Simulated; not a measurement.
**Wannier-function calculation of NaF**

NaF (2 atoms in the cell), computed with maximally localised Wannier functions of PBE bands, plane waves, PAW, no spin polarisation.

The structure was built on a prototype by a generator. The geometry comes from this level: r2SCAN. It belongs to a series of runs on one base structure; here: anion s p.

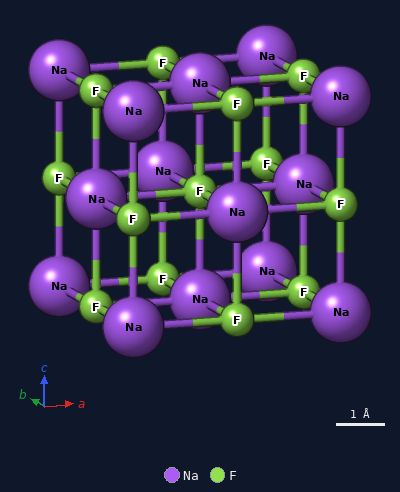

Fig. 1: The input geometry (ball-and-stick view of the cell 4 times as large as that of the calculation, set on its symmetry axes, seen slightly off an axis).

## Input
```yaml
crystal:
  lattice:
    - [0.0, 2.2971680881, 2.2971680881]
    - [2.2971680881, 0.0, 2.2971680881]
    - [2.2971680881, 2.2971680881, 0.0]
  atoms:
    - { symbol: Na, position: [0.0, 0.0, 0.0] }
    - { symbol: F, position: [0.5, 0.5, 0.5] }
kpoints:
  mp_grid: { grid: [8, 8, 8] }
  band_path:
    path:
      - [[0.0, 0.0, 0.0], [0.5, 1.940846449984e-35, 0.5], [0.625, 0.25, 0.625]]
      - [[0.375, 0.375, 0.75], [0.0, 0.0, 0.0], [0.5, 0.5, 0.5], [0.5, 0.25, 0.75], [0.5, 1.940846449984e-35, 0.5]]
    npoints: 10
hamiltonian:
  xc: pbe
scf:
  occupations: { method: fixed }
  n_extra_bands: 6
output:
  forces: false
  stress: false
  eigenvalues: true
  wannier:
    kmesh: [8, 8, 8]
    projections: [{ species: F, l: s, shell: 2 }, { species: F, l: p, shell: 2 }]
    minimise: true
    write_hr: true
    conv_tol: 1.0e-08
    max_iter: 3000
  write_density: true
  write_potential: true
  elf: true
  volumetric_format: npy
```

## File wannier.win
```
! dft wannier90 interface
! projections by site (counted from 0) and shell: 1 2S, 1 2P
! states of the run's bands (counted from 1): 6-8, combinations of 2-5
! their least projectability: 0.9121
num_bands = 4
num_wann  = 4
num_iter  = 2000
conv_tol = 1e-8
conv_window = 5
guiding_centres = true
write_hr = true

begin unit_cell_cart
Ang
                      0.0             2.2971680881             2.2971680881
             2.2971680881                      0.0             2.2971680881
             2.2971680881             2.2971680881                      0.0
end unit_cell_cart

begin atoms_frac
Na                       0.0                      0.0                      0.0
F                        0.5                      0.5                      0.5
end atoms_frac

mp_grid = 8 8 8
```

Run as:
```bash
dft run input.yaml --threads 4 --pin off --max-ram 3686MiB --backend cpu --events-out ev --progress --plain --runs-dir out
```

## The program's output
```
scf.n_extra_bands = 6 over 8 filled bands (N_el = 16.0): the run solves 14 bands
Engine: dft, aarch64-unknown-linux-gnu
Pseudopotentials: kind: paw
Pseudopotential: Na, paw, valence charge 9, recommended cutoff 420 eV (normal), Na.paw
Pseudopotential: F, paw, valence charge 7, recommended cutoff 420 eV (normal), F.paw
Functional definition: PBE
  parameter kappa = 0.804
  parameter beta = 0.06672455060314922
  exchange = pbe_x(kappa = kappa, mu = beta*pi^2/3)
  correlation = pbe_c(beta = beta)
Crystal: 2 atoms, lattice volume = 24.244 Å³
Basis set: ecut = 420 eV, 459 PW (Γ)
Bands: 14, of which v1, the nominal top of the filled ones, is band 8 counted from 1 (7 counted from 0)
Symmetry: 48 space group operations
Space group: Fm-3m (ITA 225), of the structure as read, at distance tolerance 2.9e-5 Å
k-points: 29 of 512
Non-local potential: Na, projectors of the file, l = 0: 3, l = 1: 2, l = 2: 1
Non-local potential: F, projectors of the file, l = 0: 2, l = 1: 2, l = 2: 1
PAW form: soft (Blöchl's): semilocal exchange-correlation on the pseudo side does not see the compensation charge
PAW one-centre angular grid: Na, 110 points (default); XC on 64 Gauss nodes
PAW one-centre angular grid: F, 110 points (default); XC on 64 Gauss nodes
Initial density: superposition of atomic densities (neutral atoms: chi_scale 0, normalization atom), corrected by the library's trained network
Initial wavefunctions: pseudopotential atomic-orbital guess
Functional: x = pbe(κ = 0.804, μ = 0.2195149727645171), c = pbe(β = 0.06672455060314922)
SCF iter   1: F=—  HF=-2297.413269 eV  |F-HF|=—  |Δ(HF+E_count)|=         —  Δρ=8.26e-4  dr2=1.11e-4  ethr=1.77e-3  ⟨swp⟩=4.7  Hψ=1876  notcnv=0  defer=111
preconditioner: auto → none  [insulator: Δε(μ)=6.451 eV  Ē_g=29.126 eV  n_scr=8 (ndim 8)  ℏωp=28.2 eV  f_vac=0.108  ε∞_Penn≈1.9]
SCF iter   2: F=—  HF=-2297.413066 eV  |F-HF|=—  |Δ(HF+E_count)|=   2.02e-4  Δρ=1.19e-3  dr2=1.96e-4  ethr=6.91e-7  ⟨swp⟩=2.2  Hψ=944  notcnv=0  defer=114
SCF iter   3: F=—  HF=-2297.413027 eV  |F-HF|=—  |Δ(HF+E_count)|=   3.94e-5  Δρ=4.17e-4  dr2=2.15e-5  ethr=6.91e-7  ⟨swp⟩=2.1  Hψ=470  notcnv=0  defer=104
SCF iter   4: F=—  HF=-2297.413032 eV  |F-HF|=—  |Δ(HF+E_count)|=   5.03e-6  Δρ=5.16e-5  dr2=2.60e-7  ethr=1.35e-7  ⟨swp⟩=2.2  Hψ=478  notcnv=0  defer=75
SCF iter   5: F=—  HF=-2297.413033 eV  |F-HF|=—  |Δ(HF+E_count)|=   1.24e-6  Δρ=4.11e-5  dr2=2.78e-7  ethr=1.62e-9  ⟨swp⟩=2.0  Hψ=565  notcnv=0  defer=81
SCF iter   6: F=-2297.413033 eV  HF=-2297.413033 eV  |F-HF|=2.88e-8  |Δ(HF+E_count)|=   7.19e-8  Δρ=1.39e-5  dr2=3.23e-8  ethr=6.25e-10  ⟨swp⟩=5.3  Hψ=1635  notcnv=0
SCF 1 converged in 6 iterations: F = -2297.413033 eV  dr2 = 3.23e-8
  greatest PAW one-centre occupation: 0.999 electrons in one spin orbital (limit 2), on the Na atom at site 0 (counted from 0), in its partial waves of l = 0
```

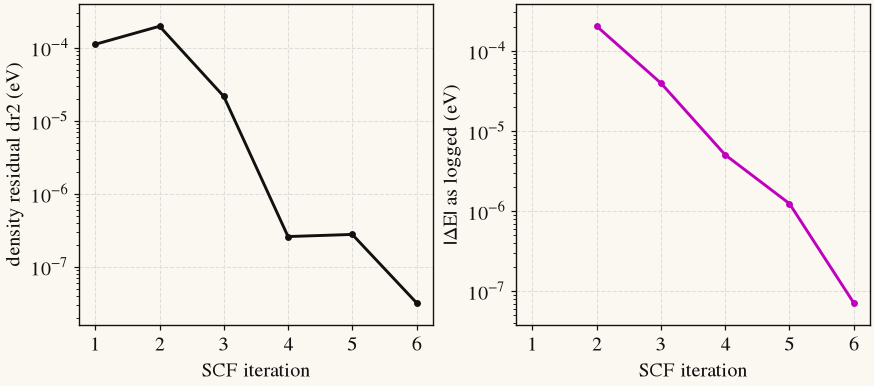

Fig. 2: Convergence of the self-consistent field: density residual dr2 and size of the energy change against the SCF iteration. The residual falls almost steadily, with no more than small rises.

```
NSCF: frozen V_eff on 62 k-points
NSCF: frozen V_eff on 32 k-points
the Wannier pass solved 32 of the 512 points of its mesh, and has the states at the others by symmetry: states obtained by the crystal's operations at points that were solved too leave a residual of 2.93e-13 eV (read by the count's bands and the next), within 5.56e-6 eV
SCF converged after 6 iterations
Free energy (F): -2297.413033 eV
Harris-Foulkes:  -2297.413033 eV  (|F-HF|=2.88e-8)
Internal energy: -2297.413033 eV  (E = F + TS)
E sigma→0 (E₀):  -2297.413033 eV
Fermi energy:    1.217381 eV
--- Per-component energies (eV) ---
  E_band       = -229.962911
  E_kinetic    = 329.567594
  E_local      = -1676.859656  (includes V_loc(G=0)·N_el)
  E_nonlocal   = 188.789464
  E_hartree    = 594.282144
  E_xc         = -120.293755
  E_vxc        = -154.315492  (∫ρ·V_xc dr)
  E_paw        = -463.680177  (= ΣΔE_a)
  E_vpaw       = -105.705562  (= ΣTr[D̂ρ^β])
  E_aug_tail   = 0.002128  (compensation charges beyond the density's cutoff)
  E_ewald      = -1149.220775
  E_smearing   = -0.000000  (= −TS)
  E_closure    = 0.000000  (closes the sum)
  Σ components = -2297.413033   (vs F -2297.413033, Δ=0.00e0)
--- Band table (eV; the first three rows and the last of 29) ---
  k-point 0: bands = ["-45.7942", "-17.9877", "-17.6542", "-17.6542", "-17.6542", "1.2174", "1.2174", "1.2174", "7.6738", "20.3900", "20.3900", "20.3900", "23.2973", "25.4933"]
  k-point 1: bands = ["-45.7921", "-18.1721", "-17.6561", "-17.6561", "-17.4500", "0.9127", "1.1762", "1.1762", "8.2283", "18.6441", "20.6381", "20.6381", "24.9395", "24.9395"]
  k-point 2: bands = ["-45.7868", "-18.4033", "-17.6607", "-17.6607", "-17.1700", "0.2936", "1.0813", "1.0813", "9.5638", "16.5505", "21.1929", "21.1929", "24.2855", "24.2855"]
  k-point 28: bands = ["-45.7748", "-18.1916", "-17.7592", "-17.7592", "-17.2117", "0.3174", "0.3174", "0.6250", "14.6162", "14.6162", "16.7314", "18.3962", "25.0096", "25.0096"]
Wannier search: line search 1 of at most 3000: gauge-dependent spread (as the search counts it) 0.6493662 Å², largest recent change 2.8e-3 Å² and fall left 8.4e-7 Å² against conv_tol 1.0e-8 Å², 0 stops escaped
```

## File rho_z.tsv
```
# z_ang	rho[e/angstrom^3]
# format = dft-planar-average/11
# lattice	0.000000000	2.297168088	2.297168088
# lattice	2.297168088	0.000000000	2.297168088
# lattice	2.297168088	2.297168088	0.000000000
# sites	2
# site	11	0.000000000	0.000000000	0.000000000
# site	9	2.297168088	2.297168088	2.297168088
0.000000	1.260643e0
0.135362	1.178097e0
0.270724	9.587138e-1
0.406086	6.771871e-1
0.541448	4.271775e-1
0.676810	2.782852e-1
0.812172	2.430751e-1
0.947533	2.963093e-1
1.082895	4.181343e-1
1.218257	5.939178e-1
1.353619	7.861225e-1
1.488981	9.359096e-1
1.624343	9.923225e-1
1.759705	9.359096e-1
1.895067	7.861225e-1
2.030429	5.939178e-1
2.165791	4.181343e-1
2.301153	2.963093e-1
2.436515	2.430751e-1
2.571877	2.782852e-1
2.707239	4.271775e-1
2.842600	6.771871e-1
2.977962	9.587138e-1
3.113324	1.178097e0
```

## File v_z.tsv
```
# z_ang	v_es[eV]	v_tot[eV]
# format = dft-planar-average/11
# xc	pbe
# density_cutoff_ev	1680
# datasets	Na=:simpson_from_first_knot:soft	F=:simpson_from_first_knot:soft
# lattice	0.000000000	2.297168088	2.297168088
# lattice	2.297168088	0.000000000	2.297168088
# lattice	2.297168088	2.297168088	0.000000000
# sites	2
# site	11	0.000000000	0.000000000	0.000000000
# site	9	2.297168088	2.297168088	2.297168088
0.000000	-2.208419e0	-1.055256e1
0.135362	-1.796504e0	-1.013178e1
0.270724	-6.586180e-1	-8.968675e0
0.406086	9.746771e-1	-7.300339e0
0.541448	2.732655e0	-5.505723e0
0.676810	4.301690e0	-3.924478e0
0.812172	5.042904e0	-3.272887e0
0.947533	4.708468e0	-3.871306e0
1.082895	3.900035e0	-5.074711e0
1.218257	3.033498e0	-6.340968e0
1.353619	2.294969e0	-7.407511e0
1.488981	1.834513e0	-8.100382e0
1.624343	1.693263e0	-8.330885e0
1.759705	1.834513e0	-8.100382e0
1.895067	2.294969e0	-7.407511e0
2.030429	3.033498e0	-6.340968e0
2.165791	3.900035e0	-5.074711e0
2.301153	4.708468e0	-3.871306e0
2.436515	5.042904e0	-3.272887e0
2.571877	4.301690e0	-3.924478e0
2.707239	2.732655e0	-5.505723e0
2.842600	9.746771e-1	-7.300339e0
2.977962	-6.586180e-1	-8.968675e0
3.113324	-1.796504e0	-1.013178e1
```

## File wannier.spreads.toml
```
omega_i_ang2 = 1.7516329153813786
omega_d_ang2 = 0.000025430541045067783
omega_od_ang2 = 0.3272864372085859
omega_total_ang2 = 2.0789447831310097
least_projectability = 0.9121083954287547
b_vectors_match_mmn = true
n_iter = 37
converged = true
rejected_fitted_steps = 2

[[wannier]]
r = [2.131810271689245, 2.1317861028014917, 2.1317975912705593]
spread = 0.5197360881467699

[[wannier]]
r = [2.4625380790780924, 2.131810084909725, 2.462550218612407]
spread = 0.5197361357531776

[[wannier]]
r = [2.1317859137106794, 2.462537878750185, 2.4625259484852324]
spread = 0.5197362660500815

[[wannier]]
r = [2.462538087047662, 2.4625382878632767, 2.1317985952494656]
spread = 0.5197362931807241

[[curvature_check]]
after_line_search = 7
omega_tilde_before_ang2 = 0.6493651135793481
krylov_steps = 41
lowest_ritz_value_ang2 = -0.8551009918862059
residual_ang2 = 2.1505453111553237e-15
settled = true
first_negative_step = 3
curvature_along_ang2 = -0.005468287039328519
angle_rad = 1.5707963267948966
omega_tilde_after_ang2 = 0.6441404641585362
outcome = "escaped"

[[curvature_check]]
after_line_search = 37
omega_tilde_before_ang2 = 0.327311867749631
krylov_steps = 33
lowest_ritz_value_ang2 = 0.0018063049606075272
residual_ang2 = 6.053808976227323e-12
settled = true
outcome = "no-negative-curvature"
```

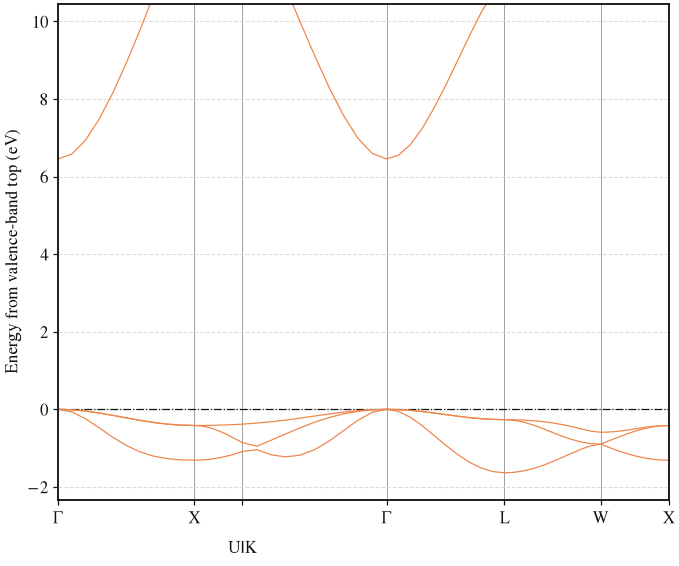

Fig. 3: Band structure along Γ–X–U|K–Γ–L–W–X, with energies from the valence-band top. There is a gap of 6.46 eV on this path, direct, at Γ.

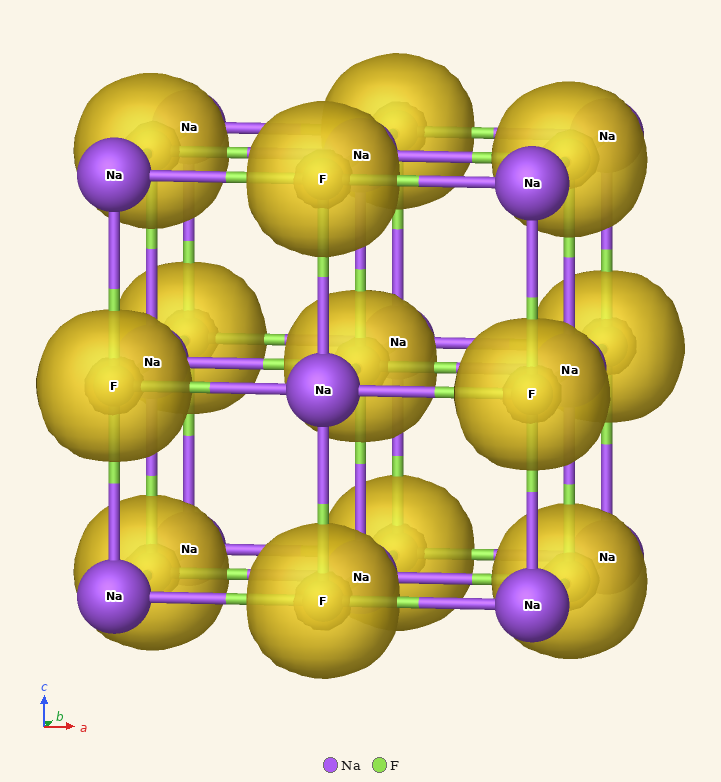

Fig. 4: Isosurface of the electron localisation function at 0.7 (yellow), seen slightly off an axis. Core shells and regions of very low density are left out. Sticks mark near contacts. The outline is the cell set on symmetry axes. Along the contacts the grid gives the following. The fields are those of the smooth PAW valence density.

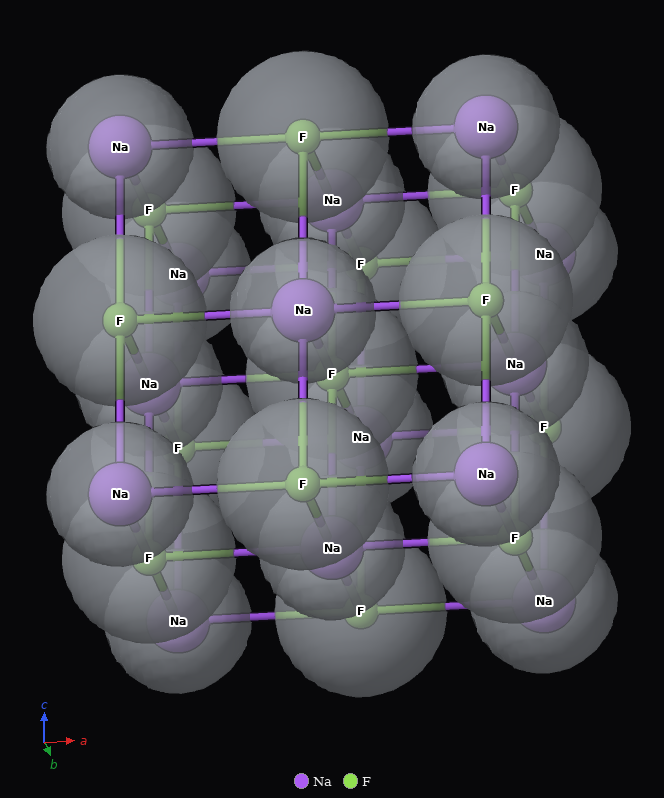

Fig. 5: Isosurface of the valence pseudo-density at 0.2 e/Å³ (grey), seen at an oblique angle. Sticks mark near contacts. The outline is the cell set on symmetry axes. At this value the density breaks into separate islands; it holds about 90 % of the electrons treated as valence (semicore included). It is pinched off along the Na–F (2.30 Å) contacts. On the grid the lowest density along these lines, outside the cores, is 0.14 e/Å³ (Na–F, 2.30 Å).

## Key numbers

| quantity | value |
| --- | --- |
| outcome | converged |
| space group (tolerance 0.01 Å) | Fm-3m (225) |
| electrons treated | 16 |
| free energy | −2297.4130 eV |
| total spread of the Wannier functions | 2.079 Å² |
| Fermi energy | 1.217 eV |
| gap on the k-point mesh | 6.46 eV |
| hardware | 4 threads of Arm Neoverse V1, 24 GiB of memory available, shared host |
| wall time | 1.1 s (CPU time 3.1 s) |
| peak memory | 0.28 GiB |
